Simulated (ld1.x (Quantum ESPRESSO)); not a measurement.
# Oxygen: generating and testing a TM potential

Task: generate the file, and judge it by its errors in other configurations, its logarithmic derivatives, its ghosts and its cutoff.

Program: ld1.x (Quantum ESPRESSO) 7.5. Reference atom: PBEsol, scalar-relativistic, spherical and spin-unpolarised. All values are calculated.

## 1. Settings

Typed settings, in words:

| Item | Value |
| --- | --- |
| element | oxygen (O, Z = 8) |
| type | norm-conserving Troullier–Martins (Kleinman–Bylander form) |
| frozen core | [He] |
| valence charge | 6 |
| reference configuration | 2s2 2p4 |
| partial waves | 2s (bound): rc 0.90 bohr; 2p (bound): rc 1.10 bohr |
| local potential | all-electron potential smoothed inside 0.90 bohr (lloc = -1) |
| core correction | not asked for |

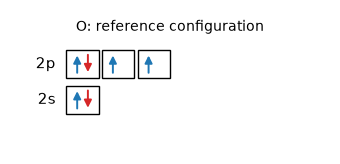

The outer shells as boxes. The arrows follow Hund's rule for the drawing; the calculation itself is spin-unpolarised.

## 2. Generation

O.in

```
 &input
   title='O', zed=8., rel=1, dft='PBESOL', iswitch=3,
   config='[He] 2s2 2p4',
   nld=2, rlderiv=1.20, eminld=-4.0, emaxld=5.0, deld=0.02
 /
 &inputp
   pseudotype=2, tm=.true., lloc=-1, rcloc=0.90,
   nlcc=.false.,
   file_pseudopw='O.UPF', file_wfcaegen='ae.wfc', file_wfcncgen='nc.wfc', file_beta='beta', file_chi='chi'
 /
2
2S  1  0   2.00   0.00  0.90  0.90  0.0
2P  2  1   4.00   0.00  1.10  1.10  0.0
 &test
   configts(1)='2s2 2p4'
 /
```

Command:

```console
ld1.x < O.in > O.out
```

Output in O.out (without the banner and most projector matrices):

```text
     Program LD1 v.7.5
     --------------------------- All-electron run ----------------------------

     O
     scalar relativistic calculation

     atomic number is  8.00
     dft =PBESOL   lsd =0 sic =0 latt =0  beta=0.20 tr2=1.0E-14
     Exchange-correlation= PBESOL
                           (   1   4  10   8   0   0   0)
     mesh =1095 r(mesh) =  99.04343 a.u. xmin = -7.00 dx = 0.01250
     1 Ry =  13.60569312 eV, c = 137.03599908

     n l     nl                  e(Ry)          e(Ha)          e(eV)
     1 0     1S 1( 2.00)       -37.6881       -18.8440      -512.7722
     2 0     2S 1( 2.00)        -1.7499        -0.8749       -23.8085
     2 1     2P 1( 4.00)        -0.6596        -0.3298        -8.9741

     final scf error:  7.2E-15 reached in  21 iterations

     Etot =    -149.497955 Ry,     -74.748978 Ha,   -2034.023303 eV

     Ekin =     149.220136 Ry,      74.610068 Ha,    2030.243383 eV
     Encl =    -355.466522 Ry,    -177.733261 Ha,   -4836.368412 eV
     Eh   =      72.766102 Ry,      36.383051 Ha,     990.033250 eV
     Exc  =     -16.017671 Ry,      -8.008836 Ha,    -217.931523 eV

     normalization and overlap integrals

     s(1S/1S) =  1.000000  <r> =   0.1999  <r2> =    0.0540  r(max) =   0.1298
     s(2S/2S) =  1.000000  <r> =   1.1424  <r2> =    1.5888  r(max) =   0.8677
     s(2P/2P) =  1.000000  <r> =   1.2653  <r2> =    2.1329  r(max) =   0.8151

     ------------------------ End of All-electron run ------------------------

     --------------------- Generating NC pseudopotential ---------------------

      Generating local potential from pseudized AE potential:
      Matching radius rcloc =   0.9000

      Local pseudo, rcloc= 0.901 Estimated cut-off energy=    29.91 Ry

      Wfc   2S  rcut= 0.901  Using Troullier-Martins method

      Wfc   2P  rcut= 1.100  Using Troullier-Martins method

     ------------------- End of pseudopotential generation -------------------

     [... the all-electron block is printed once more ...]


     Computing logarithmic derivative in   1.19343
     Computing logarithmic derivative in   1.19343
     Computing the partial wave expansion
     R is outside the sphere for l=    0 j= 0.00
     R is outside the sphere for l=    1 j= 0.00

     ---------------------- Testing the pseudopotential ----------------------

     O
     scalar relativistic calculation

     atomic number is  8.00   valence charge is  6.00
     dft =PBESOL   lsd =0 sic =0 latt =0  beta=0.20 tr2=1.0E-14
     mesh =1095 r(mesh) =  99.04343 xmin = -7.00 dx = 0.01250

     n l     nl             e AE (Ry)        e PS (Ry)    De AE-PS (Ry)
     1 0     2S   1( 2.00)       -1.74989       -1.74993        0.00004
     2 1     2P   1( 4.00)       -0.65958       -0.65959        0.00001

     eps = 8.2E-15  iter = 10

     Etot =    -149.497955 Ry,     -74.748978 Ha,   -2034.023303 eV
     Etotps =   -31.444657 Ry,     -15.722328 Ha,    -427.826350 eV

     Ekin =      22.210283 Ry,      11.105141 Ha,     302.186291 eV
     Encl =     -73.638657 Ry,     -36.819329 Ha,   -1001.904975 eV
     Ehrt =      27.238885 Ry,      13.619442 Ha,     370.603906 eV
     Ecxc =      -6.366658 Ry,      -3.183329 Ha,     -86.622797 eV
     Epseu=      -0.888509 Ry,      -0.444254 Ha,     -12.088776 eV

     ---------------------- End of pseudopotential test ----------------------
```

Run time: 0.6 s. Hardware: 1 thread of Neoverse-V2, shared host. This counts the later configuration tests of the new file too.

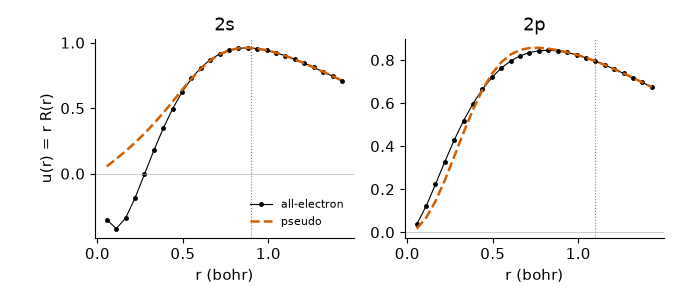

All-electron and pseudo partial waves (2s, 2p), with the matching radii dotted. The curves join 26 sampled radii.

## 3. Testing the new file in other configurations

O.test.in

```
 &input
   title='O', zed=8., rel=1, dft='PBESOL', iswitch=2,
   config='[He] 2s2 2p4'
 /
 &test
   file_pseudo='O.UPF', nconf=8,
   configts(1)='2s2 2p4',
   configts(2)='2s2 2p3',
   configts(3)='2s2 2p2',
   configts(4)='2s2 2p1',
   configts(5)='2s1 2p4',
   configts(6)='2s0 2p6',
   configts(7)='2s2 2p3.5',
   configts(8)='2s1 2p5'
 /
```

Command:

```console
ld1.x < O.test.in > O.test.out
```

O.test.out, the pseudopotential blocks:

```text
     ---------------------- Testing the pseudopotential ----------------------

     O
     scalar relativistic calculation

     atomic number is  8.00   valence charge is  6.00
     dft =PBESOL   lsd =0 sic =0 latt =0  beta=0.20 tr2=1.0E-14
     mesh =1095 r(mesh) =  99.04343 xmin = -7.00 dx = 0.01250

     n l     nl             e AE (Ry)        e PS (Ry)    De AE-PS (Ry)
     1 0     2S   1( 2.00)       -1.74989       -1.74993        0.00004
     2 1     2P   1( 4.00)       -0.65958       -0.65959        0.00001

     eps = 9.7E-15  iter =  7

     Etot =    -149.497955 Ry,     -74.748978 Ha,   -2034.023303 eV
     Etotps =   -31.444657 Ry,     -15.722328 Ha,    -427.826348 eV

     Ekin =      22.210283 Ry,      11.105141 Ha,     302.186293 eV
     Encl =     -73.638657 Ry,     -36.819329 Ha,   -1001.904975 eV
     Ehrt =      27.238885 Ry,      13.619442 Ha,     370.603906 eV
     Ecxc =      -6.366658 Ry,      -3.183329 Ha,     -86.622797 eV
     Epseu=      -0.888509 Ry,      -0.444254 Ha,     -12.088776 eV

     ---------------------- End of pseudopotential test ----------------------

     ---------------------- Testing the pseudopotential ----------------------

     O
     [...]
     n l     nl             e AE (Ry)        e PS (Ry)    De AE-PS (Ry)
     1 0     2S   1( 2.00)       -2.90197       -2.90254        0.00056
     2 1     2P   1( 3.00)       -1.79058       -1.78951       -0.00107

     eps = 8.2E-15  iter = 14

     Etot =    -148.295550 Ry,     -74.147775 Ha,   -2017.663744 eV
     Etotps =   -30.242515 Ry,     -15.121258 Ha,    -411.470385 eV
     dEtot_ae =       1.202405 Ry
     dEtot_ps =       1.202141 Ry,   Delta E=       0.000264 Ry

     [...]
     ---------------------- End of pseudopotential test ----------------------

     ---------------------- Testing the pseudopotential ----------------------

     O
     [...]
     n l     nl             e AE (Ry)        e PS (Ry)    De AE-PS (Ry)
     1 0     2S   1( 2.00)       -4.27257       -4.27187       -0.00070
     2 1     2P   1( 2.00)       -3.16857       -3.16143       -0.00714  !

     eps = 8.4E-15  iter = 14

     Etot =    -145.834981 Ry,     -72.917491 Ha,   -1984.186004 eV
     Etotps =   -27.785296 Ry,     -13.892648 Ha,    -378.038211 eV
     dEtot_ae =       3.662974 Ry
     dEtot_ps =       3.659361 Ry,   Delta E=       0.003613 Ry

     [...]
     ---------------------- End of pseudopotential test ----------------------

     ---------------------- Testing the pseudopotential ----------------------

     O
     [...]
     n l     nl             e AE (Ry)        e PS (Ry)    De AE-PS (Ry)
     1 0     2S   1( 2.00)       -5.82339       -5.81544       -0.00796  !
     2 1     2P   1( 1.00)       -4.75965       -4.73345       -0.02621  !

     eps = 7.7E-15  iter = 22

     Etot =    -141.887600 Ry,     -70.943800 Ha,   -1930.479141 eV
     Etotps =   -23.852879 Ry,     -11.926440 Ha,    -324.534956 eV
     dEtot_ae =       7.610356 Ry
     dEtot_ps =       7.591777 Ry,   Delta E=       0.018578 Ry

     [...]
     ---------------------- End of pseudopotential test ----------------------

     ---------------------- Testing the pseudopotential ----------------------

     O
     [...]
     n l     nl             e AE (Ry)        e PS (Ry)    De AE-PS (Ry)
     1 0     2S   1( 1.00)       -2.91279       -2.91325        0.00046
     2 1     2P   1( 4.00)       -1.79903       -1.80016        0.00113

     eps = 8.5E-15  iter = 14

     Etot =    -147.182954 Ry,     -73.591477 Ha,   -2002.526110 eV
     Etotps =   -29.129496 Ry,     -14.564748 Ha,    -396.326989 eV
     dEtot_ae =       2.315001 Ry
     dEtot_ps =       2.315160 Ry,   Delta E=      -0.000159 Ry

     [...]
     ---------------------- End of pseudopotential test ----------------------

     ---------------------- Testing the pseudopotential ----------------------

     O
     [...]
     n l     nl             e AE (Ry)        e PS (Ry)    De AE-PS (Ry)
     1 0     2S   1( 0.00)       -1.81612       -1.81379       -0.00233
     2 1     2P   1( 6.00)       -0.72008       -0.72079        0.00071

     eps = 3.6E-16  iter = 10

     Etot =    -147.311516 Ry,     -73.655758 Ha,   -2004.275278 eV
     Etotps =   -29.261299 Ry,     -14.630649 Ha,    -398.120250 eV
     dEtot_ae =       2.186440 Ry
     dEtot_ps =       2.183358 Ry,   Delta E=       0.003082 Ry

     [...]
     ---------------------- End of pseudopotential test ----------------------

     ---------------------- Testing the pseudopotential ----------------------

     O
     [...]
     n l     nl             e AE (Ry)        e PS (Ry)    De AE-PS (Ry)
     1 0     2S   1( 2.00)       -2.29511       -2.29548        0.00036
     2 1     2P   1( 3.50)       -1.19118       -1.19096       -0.00022

     eps = 9.6E-15  iter = 10

     Etot =    -149.038299 Ry,     -74.519149 Ha,   -2027.769359 eV
     Etotps =   -30.985010 Ry,     -15.492505 Ha,    -421.572538 eV
     dEtot_ae =       0.459656 Ry
     dEtot_ps =       0.459647 Ry,   Delta E=       0.000010 Ry

     [...]
     ---------------------- End of pseudopotential test ----------------------

     ---------------------- Testing the pseudopotential ----------------------

     O
     [...]
     n l     nl             e AE (Ry)        e PS (Ry)    De AE-PS (Ry)
     1 0     2S   1( 1.00)       -1.78405       -1.78303       -0.00102
     2 1     2P   1( 5.00)       -0.69081       -0.69135        0.00054

     eps = 9.5E-15  iter = 14

     Etot =    -148.406165 Ry,     -74.203082 Ha,   -2019.168736 eV
     Etotps =   -30.353661 Ry,     -15.176831 Ha,    -412.982601 eV
     dEtot_ae =       1.091791 Ry
     dEtot_ps =       1.090995 Ry,   Delta E=       0.000795 Ry

     [...]
     ---------------------- End of pseudopotential test ----------------------
```

The tests as a table, with energies relative to 2s2 2p4.

```tsv
valence configuration	charge	ΔE all-electron (eV)	error AE − PS (meV)
2s2 2p3	+1	16.360	+3.6
2s2 2p2	+2	49.837	+49
2s2 2p1	+3	103.544	+253
2s1 2p4	+1	31.497	-2.2
2s0 2p6	0	29.748	+42
2s2 2p3.5	+0.5	6.254	+0.1
2s1 2p5	0	14.855	+11
```

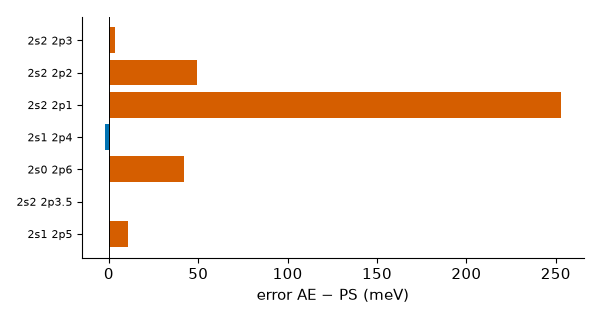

Error of the potential in each test configuration.

## 4. Scattering by logarithmic derivatives

Taken from the files of the generation run. The phase is arctan(r·u′/u) with u = r·R, unwrapped, with energies in Ry. A pole is an energy at which the radial function vanishes at the test radius. The pseudo phase is shifted by a multiple of π to meet the all-electron one at the reference energy. Levels narrower than the energy grid can be missing from the poles. The last column is the largest difference on the grid between −1 and +1 Ry.

```tsv
channel	radius (bohr)	reference (Ry)	poles AE	poles PS	window around the reference with phases within 0.05 rad (Ry)	largest difference near zero (rad)
s	1.19	-1.75	3.03	2.95	the whole range	0.002
p	1.19	-0.66	2.92	2.97	the whole range	0.002
```

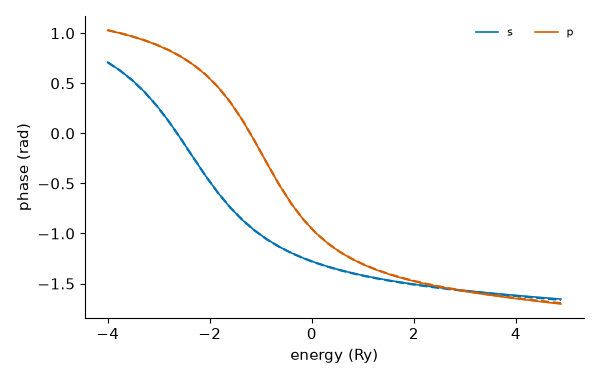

Phases by channel: all-electron solid, pseudo dashed.

## 5. Cutoff and ghost test in a Bessel basis

This step uses the generator's waves and projectors in a separate script. Basis: spherical Bessel functions vanishing at 20 bohr, q² up to the cutoff; potential fixed at the reference.

All-electron valence levels (Ry): 2s -1.7499, 2p -0.6596. The lowest levels of each channel (Ry) by cutoff; the last column sums, over occupied levels, occupation times the distance from the level at 400 Ry. A positive value at high cutoff is not a bound level.

```
cutoff (Ry)     s #1     p #1    d #1    f #1  Σ f·Δε (mRy)
          8  -1.5974  -0.0526  0.0794  0.1207        2733.0
         15  -1.6132  -0.1850  0.0794  0.1207        2172.0
         21  -1.6307  -0.2748  0.0794  0.1207        1777.4
         35  -1.6915  -0.4707  0.0794  0.1207         872.5
         50  -1.7337  -0.5813  0.0794  0.1207         345.5
         60  -1.7425  -0.6200  0.0794  0.1207         173.2
         90  -1.7465  -0.6572  0.0794  0.1207          16.2
        100  -1.7467  -0.6589  0.0794  0.1207           9.1
        120  -1.7475  -0.6592  0.0794  0.1207           6.2
        160  -1.7494  -0.6594  0.0794  0.1207           1.6
        180  -1.7497  -0.6595  0.0794  0.1207           0.6
        230  -1.7498  -0.6596  0.0794  0.1207           0.2
        400  -1.7499  -0.6596  0.0794  0.1207           0.0
```

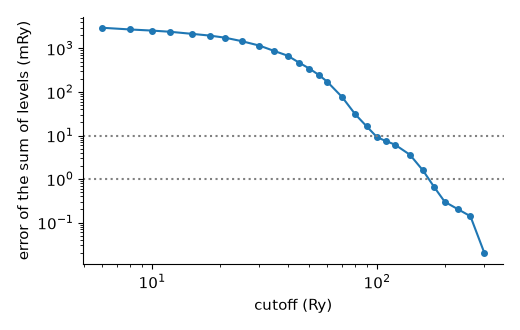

Occupation-weighted error of the valence levels against the cutoff; the dotted lines mark 10 and 1 mRy.

The sum stays within 10 mRy from 100 Ry and within 1 mRy from 180 Ry. The sum leaves out empty levels, which can need more. Ghost test: no level below the all-electron spectrum of its channel (s, p, d, f tested).

## 6. Outcome

| quantity | value |
| --- | --- |
| cutoffs for 10 and 1 mRy, occupied levels | 100 Ry and 180 Ry |
| bound ghosts | none found |
| largest test error (AE − PS) | +253 meV, for 2s2 2p1 |
| largest phase difference near zero energy, channels read | 0.002 rad |

In words: By total energies transferability is fair for so large an energy: the largest error is 253 meV on 103.5 eV, for 2s2 2p1. That test lies far up in energy; among those under 40 eV, nearer to bonding, the largest error is 42 meV. The potential is hard: the looser tolerance needs 100 Ry. The slowest occupied level is 2s: taken alone it needs 160 Ry to come within 1 mRy, against 100 Ry for 2p. No bound ghost shows below the valence levels. Near zero energy the phases of the channels with partial waves agree within 0.002 rad. All of this concerns the isolated atom, not yet a solid.
